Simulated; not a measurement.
# AlBHO+ (singlet): inputs that go wrong

2 inputs are run for AlBHO+ (singlet) as typed; the log has to tell whether the result can be used and what must change.

Program: an electronic-structure code, Gaussian basis. Level of theory: the settings change from run to run. These are calculated values, not measurements.

### Step 1. The geometry

The geometry is a PBE0/def2-TZVP stationary point (not a proven minimum) of the parent state, kept for this charge and spin.

4 atoms, charge 1, spin multiplicity 1.

Atoms are counted from 1 here; the program's logs count them from 0.

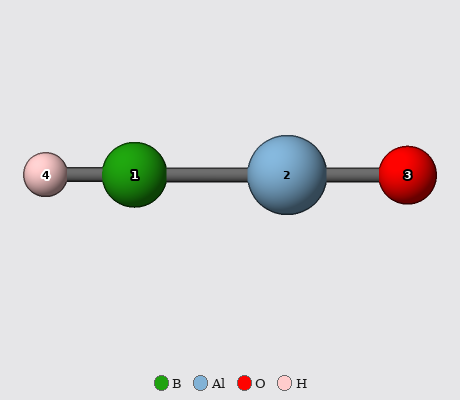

The structure; boron green, aluminium light blue, oxygen red, hydrogen pink; atoms are numbered from 1 in the order of the file.

### Step 2. Attempt 1

The input, in.yaml:

```yaml
crystal:
  periodic: [false, false, false]
  atoms:
    - {symbol: B, position_ang: [0.000000, 0.000000, 1.119000]}
    - {symbol: Al, position_ang: [0.000000, 0.000000, -0.910400]}
    - {symbol: O, position_ang: [0.000000, 0.000000, -2.509300]}
    - {symbol: H, position_ang: [0.000000, 0.000000, 2.300700]}
basis:
  gaussian: {orbitals: cc-pVDZ}
total_charge: 1
magnetization: {spin_polarized: false, initial_magnetization: 1}
correlation: {method: ccsd_t, electrons: valence, diis_vectors: 12}
```

Run with:

```console
> dft run in.yaml --threads 1 --pin off --events-out ev --progress --plain --max-ram 2393MiB
```

The log of the run:

```text
Error: a molecule whose nuclei and cores have a total charge of 27 cannot have a net charge of 1 together with 1 unpaired electrons
```

It took 0.03 s on 1 thread of AMD EPYC 9R45, shared host.

**Diagnosis.** The run was refused. The number of unpaired electrons doesn't fit the electron count. Fix: make charge and initial_magnetization agree.

### Step 3. Attempt 2

The input, in.yaml:

```yaml
crystal:
  periodic: [false, false, false]
  atoms:
    - {symbol: B, position_ang: [0.000000, 0.000000, 1.119000]}
    - {symbol: Al, position_ang: [0.000000, 0.000000, -0.910400]}
    - {symbol: O, position_ang: [0.000000, 0.000000, -2.509300]}
    - {symbol: H, position_ang: [0.000000, 0.000000, 2.300700]}
basis:
  gaussian: {orbitals: cc-pVDZ}
total_charge: 1
magnetization: {spin_polarized: false}
correlation: {method: caspt2, electrons: valence, diis_vectors: 12}
scf: {lower_state_search: off}
```

Launched as before.

The log of the run:

```text
Error: YAML parse error: error: line 12 column 23: unknown variant `caspt2`, expected one of mp2, rpa, ccsd, ccsd_t, bccd, bccd_t, ccsdt, ccsdt_q, ccsdt_q_b, ccsdtq, fci, sc_nevpt2, fic_nevpt4_sd, fic_mrcisd_q, fic_mrcisd_q_relaxed
  --> <input>:12:23
   |
10 | total_charge: 1
11 | magnetization: {spin_polarized: false}
12 | correlation: {method: caspt2, electrons: valence, diis_vectors: 12}
   |                       ^ unknown variant `caspt2`, expected one of mp2, rpa, ccsd, ccsd_t, bccd, bccd_t, ccsdt, ccsdt_q, ccsdt_q_b, ccsdtq, fci, sc_nevpt2, fic_nevpt4_sd, fic_mrcisd_q, fic_mrcisd_q_relaxed
13 | scf: {lower_state_search: off}
   |
```

Run time: 0.03 s. Hardware: 1 thread of AMD EPYC 9R45, shared host.

**Diagnosis.** The run was refused. The method's name isn't one that the program knows. Fix: name one from the list in the message.

### Step 4. How the runs ended

| attempt | level | ended | cause | time |
| --- | --- | --- | --- | --- |
| 1 | CCSD(T) on ROHF/cc-pVDZ | refused | the number of unpaired electrons doesn't fit the electron count | 0.03 s |
| 2 | 'caspt2'/cc-pVDZ | refused | the method's name isn't one that the program knows | 0.03 s |

2 refused.
